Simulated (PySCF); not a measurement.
**C₃H₅GeNO: core binding energies at several levels of theory**

Aim: compute the core binding energies of C₃H₅GeNO (`[GeH3][c]1ccno1`) at several levels, and see how far they spread and what each costs.

Programs: PySCF 2.14.0, with density-fitted response routines of our own. Each step states its level of theory. These are calculated values for one molecule in the gas phase, unless marked as measured. Atoms count from 0, in the outputs and in this text.

## (1) The starting structure

11 atoms, charge 0, multiplicity 1; geometry from: GFN2-xTB. The atoms were then displaced at random by about 0.01 Å, so the start is not that level's minimum.

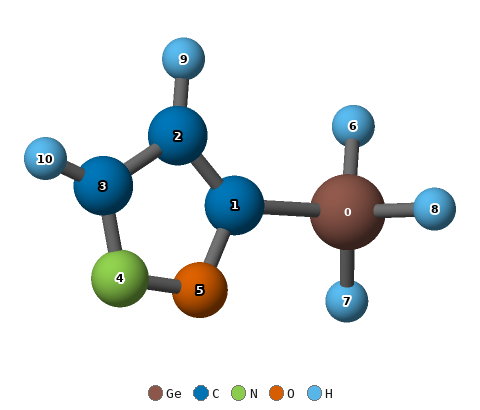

As it starts; germanium brown, carbon blue, nitrogen green, oxygen orange, hydrogen blue, atoms numbered; sticks join atoms by distance.

## (2) Relaxing the molecule at PBE0-D3(BJ)/def2-SVP

The job: settings as JSON, then the geometry in Å.

```
{"job": {"xc": "PBE0", "basis": "def2-SVP", "d3": "d3bj", "grid": 1, "shake": 0.01, "kind": "geom"}, "charge": 0, "multiplicity": 1}
Ge    -1.963330    -0.138130     0.001370
C     -0.056620    -0.095820    -0.080290
C      0.940800     0.588470     0.532190
C      2.162620     0.073500    -0.058940
N      1.829830    -0.841500    -0.954270
O      0.483670    -0.936980    -0.967600
H     -2.415570     0.274900     1.366140
H     -2.425800    -1.480270    -0.343520
H     -2.538070     0.868840    -0.966280
H      0.877160     1.338620     1.310140
H      3.143430     0.322540     0.145410
```

Command:

```
$ OMP_NUM_THREADS=1 python probes_run.py task.json out
```

This one command runs all jobs of the session in turn.

Standard output:

```text
step   0  E = -2323.25118662  max force = 0.088097
step   1  E = -2323.25896045  max force = 0.019493
step   2  E = -2323.25941398  max force = 0.006008
step   3  E = -2323.25955097  max force = 0.004362
step   4  E = -2323.25971054  max force = 0.001874
step   5  E = -2323.25974395  max force = 0.001145
step   6  E = -2323.25977331  max force = 0.000832
step   7  E = -2323.25981284  max force = 0.001043
step   8  E = -2323.25986053  max force = 0.001555
step   9  E = -2323.25990868  max force = 0.001647
step  10  E = -2323.25995069  max force = 0.000925
step  11  E = -2323.25996191  max force = 0.000518
step  12  E = -2323.25997021  max force = 0.000287
optimisation converged
```

Wall time 85 s (1 thread of Arm Neoverse V2, shared host); peak memory 0.53 GiB.

The steps of the relaxation:

```
step  energy from step 0 (eV)  largest force component (eV/Å)
   0                   0.0000                          4.5301
   1                  -0.2115                          1.0024
   2                  -0.2239                          0.3089
   3                  -0.2276                          0.2243
   4                  -0.2319                          0.0964
   5                  -0.2329                          0.0589
   6                  -0.2337                          0.0428
   7                  -0.2347                          0.0536
   8                  -0.2360                          0.0800
   9                  -0.2373                          0.0847
  10                  -0.2385                          0.0476
  11                  -0.2388                          0.0266
  12                  -0.2390                          0.0148
```

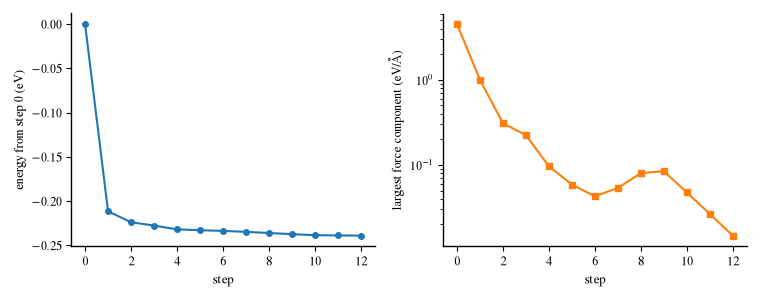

Energy and force, step by step.

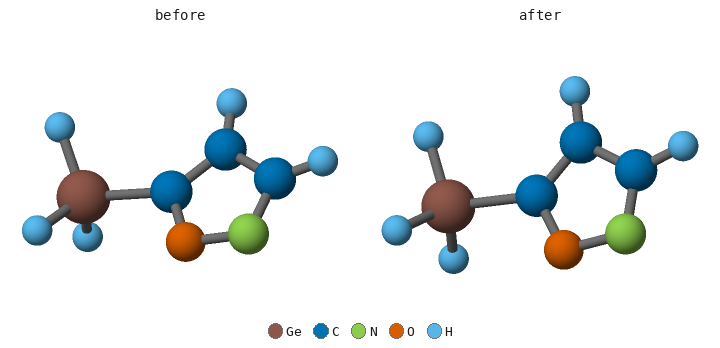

The geometry before (left) and after (right).

Distances of close pairs at the start and the end, largest changes first:

```
  bond  before (Å)  after (Å)  change (Å)
Ge0–H7       1.461      1.535      +0.074
C3–H10       1.032      1.090      +0.058
Ge0–H6       1.496      1.535      +0.039
Ge0–C1       1.909      1.944      +0.035
 C2–C3       1.452      1.420      -0.031
Ge0–H8       1.510      1.535      +0.025
 C3–N4       1.323      1.307      -0.016
 C1–C2       1.356      1.368      +0.012
```

The final coordinates are the input of the step that follows.

```
                         at the end point                value
  point group (found at 0.08 Å tolerance)                   C1
rotational constants (GHz, main isotopes)  8.802, 1.246, 1.107
                        dipole moment (D)                 2.86
```

## (3) X-ray photoelectron lines: SCAN, X2C

The job: settings as JSON, then the geometry in Å.

```
{"job": {"kind": "xps"}, "charge": 0, "multiplicity": 1}
Ge    -1.974474    -0.126314    -0.169813
C     -0.030881    -0.089670    -0.145153
C      0.888419     0.403716     0.739519
C      2.132383     0.100086     0.124734
N      1.968029    -0.516898    -1.015447
O      0.623291    -0.634936    -1.184039
H     -2.445286     0.486801     1.156519
H     -2.454133    -1.578865    -0.297094
H     -2.481972     0.702319    -1.358592
H      0.704371     0.905830     1.685588
H      3.143027     0.311080     0.475226
```

Method: delta-SCF UKS SCAN, pcX-2 on the ionised atom, pcseg-1 elsewhere, spin-free X2C.

Standard output:

```text
ground state, core basis on atom 1 (C), 153 functions
  cycle   1  E = -2341.14716226  |g| = 3.81e-01
  cycle   2  E = -2341.13030828  |g| = 4.57e-01
  cycle   3  E = -2341.17696920  |g| = 1.26e-01
  cycle   4  E = -2341.17937015  |g| = 5.37e-02
  cycle   5  E = -2341.17996947  |g| = 1.82e-02
  cycle   6  E = -2341.18003268  |g| = 8.37e-03
  cycle   7  E = -2341.18005123  |g| = 1.07e-03
  cycle   8  E = -2341.18005271  |g| = 6.71e-04
  cycle   9  E = -2341.18005126  |g| = 2.24e-04
  E(ground) = -2341.32296889 Eh
hole in C 1s of atom 1
  cycle   1  E = -2329.86184318  |g| = 1.52e+00
  cycle   2  E = -2327.64303843  |g| = 2.69e+00
  cycle   3  E = -2330.14922770  |g| = 8.17e-01
  cycle   4  E = -2330.29298370  |g| = 5.92e-01
  cycle   5  E = -2330.44446766  |g| = 1.57e-01
  cycle   6  E = -2330.45267152  |g| = 5.85e-02
  cycle   7  E = -2330.45359805  |g| = 3.94e-02
  cycle   8  E = -2330.45438491  |g| = 1.22e-02
  cycle   9  E = -2330.45451588  |g| = 5.27e-03
  cycle  10  E = -2330.45460010  |g| = 4.71e-03
  cycle  11  E = -2330.45464850  |g| = 1.94e-03
  cycle  12  E = -2330.45465828  |g| = 9.19e-04
  cycle  13  E = -2330.45466262  |g| = 4.28e-04
  E(ion) = -2330.59650977 Eh   <S^2> = 0.8127   hole on atom = 1.000   binding energy = 291.882 eV
ground state, core basis on atom 2 (C), 153 functions
  cycle   1  E = -2341.17544400  |g| = 5.92e-02
  cycle   2  E = -2341.17528988  |g| = 3.27e-02
  cycle   3  E = -2341.17526118  |g| = 3.41e-02
  cycle   4  E = -2341.17553223  |g| = 8.29e-03
  cycle   5  E = -2341.17555192  |g| = 1.37e-03
  cycle   6  E = -2341.17555037  |g| = 4.64e-04
  E(ground) = -2341.31883509 Eh
hole in C 1s of atom 2
  cycle   1  E = -2329.90939692  |g| = 1.52e+00
  cycle   2  E = -2328.77498493  |g| = 2.10e+00
  cycle   3  E = -2330.24690985  |g| = 7.11e-01
  cycle   4  E = -2330.33819212  |g| = 5.70e-01
  cycle   5  E = -2330.48514343  |g| = 9.23e-02
  cycle   6  E = -2330.48774668  |g| = 4.51e-02
  cycle   7  E = -2330.48870161  |g| = 1.52e-02
  cycle   8  E = -2330.48883182  |g| = 5.53e-03
  cycle   9  E = -2330.48886013  |g| = 2.81e-03
  cycle  10  E = -2330.48887515  |g| = 2.50e-03
  cycle  11  E = -2330.48888480  |g| = 1.51e-03
  cycle  12  E = -2330.48888533  |g| = 6.45e-04
  cycle  13  E = -2330.48888741  |g| = 2.81e-04
  E(ion) = -2330.63112085 Eh   <S^2> = 0.7796   hole on atom = 1.000   binding energy = 290.828 eV
ground state, core basis on atom 3 (C), 153 functions
  cycle   1  E = -2341.17741330  |g| = 5.95e-02
  cycle   2  E = -2341.17722963  |g| = 3.50e-02
  cycle   3  E = -2341.17714024  |g| = 3.99e-02
  cycle   4  E = -2341.17749640  |g| = 1.17e-02
  cycle   5  E = -2341.17752779  |g| = 8.93e-04
  cycle   6  E = -2341.17752743  |g| = 2.61e-04
  E(ground) = -2341.32094336 Eh
hole in C 1s of atom 3
  cycle   1  E = -2329.89042568  |g| = 1.51e+00
  cycle   2  E = -2327.35373951  |g| = 2.32e+00
  cycle   3  E = -2329.97622188  |g| = 8.78e-01
  cycle   4  E = -2330.27686080  |g| = 6.41e-01
  cycle   5  E = -2330.43211879  |g| = 2.43e-01
  cycle   6  E = -2330.45245794  |g| = 1.29e-01
  cycle   7  E = -2330.46072702  |g| = 4.30e-02
  cycle   8  E = -2330.46147427  |g| = 1.87e-02
  cycle   9  E = -2330.46162137  |g| = 7.17e-03
  cycle  10  E = -2330.46165364  |g| = 3.07e-03
  cycle  11  E = -2330.46166838  |g| = 1.67e-03
  cycle  12  E = -2330.46167497  |g| = 8.44e-04
  cycle  13  E = -2330.46167861  |g| = 3.17e-04
  E(ion) = -2330.60296137 Eh   <S^2> = 0.7826   hole on atom = 1.000   binding energy = 291.651 eV
ground state, core basis on atom 4 (N), 153 functions
  cycle   1  E = -2341.18947352  |g| = 7.44e-02
  cycle   2  E = -2341.18942700  |g| = 2.49e-02
  cycle   3  E = -2341.18931288  |g| = 3.40e-02
  cycle   4  E = -2341.18955326  |g| = 8.25e-03
  cycle   5  E = -2341.18956747  |g| = 1.95e-03
  cycle   6  E = -2341.18956692  |g| = 3.56e-04
  E(ground) = -2341.33140273 Eh
hole in N 1s of atom 4
  cycle   1  E = -2325.54995981  |g| = 1.86e+00
  cycle   2  E = -2321.51173232  |g| = 3.07e+00
  cycle   3  E = -2325.36060150  |g| = 1.36e+00
  cycle   4  E = -2326.05101345  |g| = 7.35e-01
  cycle   5  E = -2326.20370253  |g| = 3.67e-01
  cycle   6  E = -2326.24968459  |g| = 2.06e-01
  cycle   7  E = -2326.27344911  |g| = 3.11e-02
  cycle   8  E = -2326.27385333  |g| = 1.77e-02
  cycle   9  E = -2326.27400213  |g| = 5.27e-03
  cycle  10  E = -2326.27402212  |g| = 3.22e-03
  cycle  11  E = -2326.27403350  |g| = 1.73e-03
  cycle  12  E = -2326.27403820  |g| = 7.90e-04
  cycle  13  E = -2326.27403900  |g| = 3.58e-04
  E(ion) = -2326.41500892 Eh   <S^2> = 0.7848   hole on atom = 1.000   binding energy = 405.896 eV
ground state, core basis on atom 5 (O), 153 functions
  cycle   1  E = -2341.20455190  |g| = 1.02e-01
  cycle   2  E = -2341.20222894  |g| = 1.18e-01
  cycle   3  E = -2341.20376646  |g| = 7.65e-02
  cycle   4  E = -2341.20494818  |g| = 1.15e-02
  cycle   5  E = -2341.20497974  |g| = 2.02e-03
  cycle   6  E = -2341.20498263  |g| = 1.11e-03
  cycle   7  E = -2341.20498103  |g| = 3.33e-04
  E(ground) = -2341.34632915 Eh
hole in O 1s of atom 5
  cycle   1  E = -2320.50640432  |g| = 2.23e+00
  cycle   2  E = -2319.10621457  |g| = 2.69e+00
  cycle   3  E = -2320.93380209  |g| = 9.19e-01
  cycle   4  E = -2321.08370199  |g| = 6.98e-01
  cycle   5  E = -2321.34214457  |g| = 1.37e-01
  cycle   6  E = -2321.34808670  |g| = 5.34e-02
  cycle   7  E = -2321.34874195  |g| = 3.80e-02
  cycle   8  E = -2321.34949029  |g| = 7.88e-03
  cycle   9  E = -2321.34952500  |g| = 2.23e-03
  cycle  10  E = -2321.34952909  |g| = 9.09e-04
  cycle  11  E = -2321.34953151  |g| = 5.62e-04
  cycle  12  E = -2321.34953313  |g| = 3.16e-04
  E(ion) = -2321.49106600 Eh   <S^2> = 0.7675   hole on atom = 1.000   binding energy = 540.289 eV
```

It took 34 s on 1 thread of Arm Neoverse V2, shared host; peak memory 0.53 GiB.

The holes in one table. −ε is the ground-state orbital energy:

```
     hole  stands for                                          environment  ΔSCF (eV)  −ε (eV)   ⟨S²⟩
C1s on C1          C1  substituted aromatic carbon next to the ring oxygen     291.88    275.6  0.813
C1s on C2          C2                                          aromatic CH     290.83    274.2  0.780
C1s on C3          C3                  aromatic CH next to a ring nitrogen     291.65    274.8  0.783
N1s on N4          N4                   pyridine-type nitrogen of an azole     405.90    387.4  0.785
O1s on O5          O5                                 aromatic ring oxygen     540.29    519.2  0.767
```

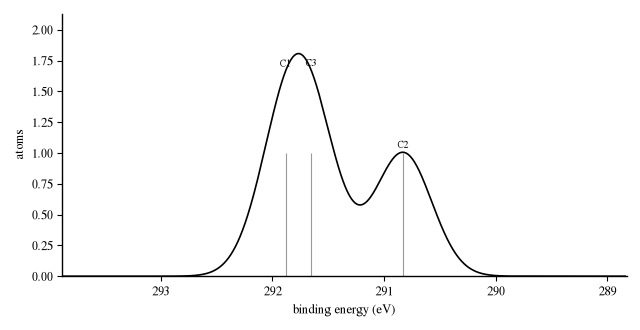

The C1s photoelectron lines, weighted by the number of atoms. Lines are broadened to a width of 0.60 eV (Gaussian).

## (4) Core-electron binding energies: B3LYP, X2C

Same as in step 3 but for these lines:

```diff
@@ -1,2 +1,2 @@
-{"job": {"kind": "xps"}, "charge": 0, "multiplicity": 1}
+{"job": {"kind": "xps", "xc": "B3LYP"}, "charge": 0, "multiplicity": 1}
 Ge    -1.974474    -0.126314    -0.169813
```

Level: delta-SCF UKS B3LYP, pcX-2 on the ionised atom, pcseg-1 elsewhere, spin-free X2C.

Standard output:

```text
ground state, core basis on atom 1 (C), 153 functions
  cycle   1  E = -2341.34734323  |g| = 3.68e-01
  cycle   2  E = -2341.33276943  |g| = 4.73e-01
  cycle   3  E = -2341.37346007  |g| = 1.33e-01
  cycle   4  E = -2341.37622780  |g| = 4.85e-02
  cycle   5  E = -2341.37678590  |g| = 1.21e-02
  cycle   6  E = -2341.37681938  |g| = 5.07e-03
  cycle   7  E = -2341.37682469  |g| = 1.05e-03
  cycle   8  E = -2341.37682453  |g| = 4.34e-04
  E(ground) = -2341.38055847 Eh
hole in C 1s of atom 1
  cycle   1  E = -2330.06426582  |g| = 1.53e+00
  cycle   2  E = -2328.40039892  |g| = 2.47e+00
  cycle   3  E = -2330.46958425  |g| = 6.30e-01
  cycle   4  E = -2330.54959080  |g| = 4.73e-01
  cycle   5  E = -2330.64340079  |g| = 1.09e-01
  cycle   6  E = -2330.64791654  |g| = 2.52e-02
  cycle   7  E = -2330.64816922  |g| = 1.14e-02
  cycle   8  E = -2330.64822153  |g| = 7.35e-03
  cycle   9  E = -2330.64825396  |g| = 1.71e-03
  cycle  10  E = -2330.64826228  |g| = 1.47e-03
  cycle  11  E = -2330.64826616  |g| = 4.55e-04
  E(ion) = -2330.65204686 Eh   <S^2> = 0.7730   hole on atom = 1.000   binding energy = 291.938 eV
ground state, core basis on atom 2 (C), 153 functions
  cycle   1  E = -2341.37274054  |g| = 4.89e-02
  cycle   2  E = -2341.37233547  |g| = 4.90e-02
  cycle   3  E = -2341.37276936  |g| = 2.47e-02
  cycle   4  E = -2341.37290491  |g| = 8.79e-03
  cycle   5  E = -2341.37292342  |g| = 7.97e-04
  cycle   6  E = -2341.37292380  |g| = 2.23e-04
  E(ground) = -2341.37677947 Eh
hole in C 1s of atom 2
  cycle   1  E = -2330.11077732  |g| = 1.52e+00
  cycle   2  E = -2329.26041429  |g| = 1.97e+00
  cycle   3  E = -2330.54368628  |g| = 5.56e-01
  cycle   4  E = -2330.59477043  |g| = 4.48e-01
  cycle   5  E = -2330.68052834  |g| = 5.98e-02
  cycle   6  E = -2330.68175802  |g| = 2.39e-02
  cycle   7  E = -2330.68203559  |g| = 7.02e-03
  cycle   8  E = -2330.68205963  |g| = 2.27e-03
  cycle   9  E = -2330.68206391  |g| = 8.56e-04
  cycle  10  E = -2330.68206431  |g| = 7.61e-04
  cycle  11  E = -2330.68206560  |g| = 3.21e-04
  E(ion) = -2330.68585148 Eh   <S^2> = 0.7629   hole on atom = 1.000   binding energy = 290.915 eV
ground state, core basis on atom 3 (C), 153 functions
  cycle   1  E = -2341.37474790  |g| = 4.54e-02
  cycle   2  E = -2341.37464042  |g| = 3.02e-02
  cycle   3  E = -2341.37472531  |g| = 2.33e-02
  cycle   4  E = -2341.37483275  |g| = 7.94e-03
  cycle   5  E = -2341.37484826  |g| = 5.27e-04
  cycle   6  E = -2341.37484637  |g| = 1.80e-04
  E(ground) = -2341.37875975 Eh
hole in C 1s of atom 3
  cycle   1  E = -2330.09031045  |g| = 1.52e+00
  cycle   2  E = -2329.21078313  |g| = 2.01e+00
  cycle   3  E = -2330.51507706  |g| = 5.67e-01
  cycle   4  E = -2330.57736553  |g| = 4.30e-01
  cycle   5  E = -2330.64902302  |g| = 9.24e-02
  cycle   6  E = -2330.65152193  |g| = 4.38e-02
  cycle   7  E = -2330.65232655  |g| = 1.67e-02
  cycle   8  E = -2330.65247206  |g| = 3.65e-03
  cycle   9  E = -2330.65248437  |g| = 2.09e-03
  cycle  10  E = -2330.65248904  |g| = 1.02e-03
  cycle  11  E = -2330.65248972  |g| = 3.89e-04
  E(ion) = -2330.65633301 Eh   <S^2> = 0.7657   hole on atom = 1.000   binding energy = 291.772 eV
ground state, core basis on atom 4 (N), 153 functions
  cycle   1  E = -2341.38559370  |g| = 5.89e-02
  cycle   2  E = -2341.38497976  |g| = 6.12e-02
  cycle   3  E = -2341.38551871  |g| = 3.49e-02
  cycle   4  E = -2341.38577826  |g| = 5.76e-03
  cycle   5  E = -2341.38578498  |g| = 9.43e-04
  cycle   6  E = -2341.38578703  |g| = 2.73e-04
  E(ground) = -2341.38963879 Eh
hole in N 1s of atom 4
  cycle   1  E = -2325.75463323  |g| = 1.86e+00
  cycle   2  E = -2322.54465381  |g| = 3.01e+00
  cycle   3  E = -2325.98904284  |g| = 1.02e+00
  cycle   4  E = -2326.31763881  |g| = 6.34e-01
  cycle   5  E = -2326.45000221  |g| = 2.06e-01
  cycle   6  E = -2326.46368597  |g| = 1.11e-01
  cycle   7  E = -2326.47012502  |g| = 1.45e-02
  cycle   8  E = -2326.47021472  |g| = 7.24e-03
  cycle   9  E = -2326.47024103  |g| = 2.34e-03
  cycle  10  E = -2326.47024528  |g| = 9.18e-04
  cycle  11  E = -2326.47024716  |g| = 4.81e-04
  E(ion) = -2326.47404475 Eh   <S^2> = 0.7660   hole on atom = 1.000   binding energy = 405.874 eV
ground state, core basis on atom 5 (O), 153 functions
  cycle   1  E = -2341.40079527  |g| = 7.37e-02
  cycle   2  E = -2341.39987848  |g| = 8.07e-02
  cycle   3  E = -2341.40075113  |g| = 4.06e-02
  cycle   4  E = -2341.40105712  |g| = 5.84e-03
  cycle   5  E = -2341.40106482  |g| = 8.82e-04
  cycle   6  E = -2341.40106526  |g| = 4.18e-04
  E(ground) = -2341.40503055 Eh
hole in O 1s of atom 5
  cycle   1  E = -2320.71598730  |g| = 2.24e+00
  cycle   2  E = -2319.67124607  |g| = 2.57e+00
  cycle   3  E = -2321.33858475  |g| = 6.83e-01
  cycle   4  E = -2321.40360638  |g| = 5.36e-01
  cycle   5  E = -2321.54925793  |g| = 8.80e-02
  cycle   6  E = -2321.55187275  |g| = 2.17e-02
  cycle   7  E = -2321.55203990  |g| = 1.15e-02
  cycle   8  E = -2321.55209517  |g| = 4.40e-03
  cycle   9  E = -2321.55210626  |g| = 5.96e-04
  cycle  10  E = -2321.55210540  |g| = 2.57e-04
  E(ion) = -2321.55605834 Eh   <S^2> = 0.7595   hole on atom = 1.000   binding energy = 540.118 eV
```

It took 48 s on 1 thread of Arm Neoverse V2, shared host; peak memory 0.62 GiB.

Binding energies by hole, beside the orbital energy of the ground state; the difference holds orbital relaxation and, for a density functional, its self-interaction error:

```
     hole  stands for                                          environment  ΔSCF (eV)  −ε (eV)   ⟨S²⟩
C1s on C1          C1  substituted aromatic carbon next to the ring oxygen     291.94    278.9  0.773
C1s on C2          C2                                          aromatic CH     290.91    277.5  0.763
C1s on C3          C3                  aromatic CH next to a ring nitrogen     291.77    278.2  0.766
N1s on N4          N4                   pyridine-type nitrogen of an azole     405.87    391.2  0.766
O1s on O5          O5                                 aromatic ring oxygen     540.12    523.5  0.760
```

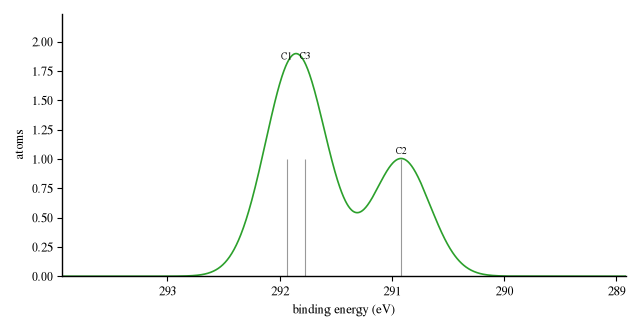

The C1s photoelectron lines, weighted by the number of atoms. Lines are broadened to a width of 0.60 eV (Gaussian).

(Continued in part 2 of 4.)
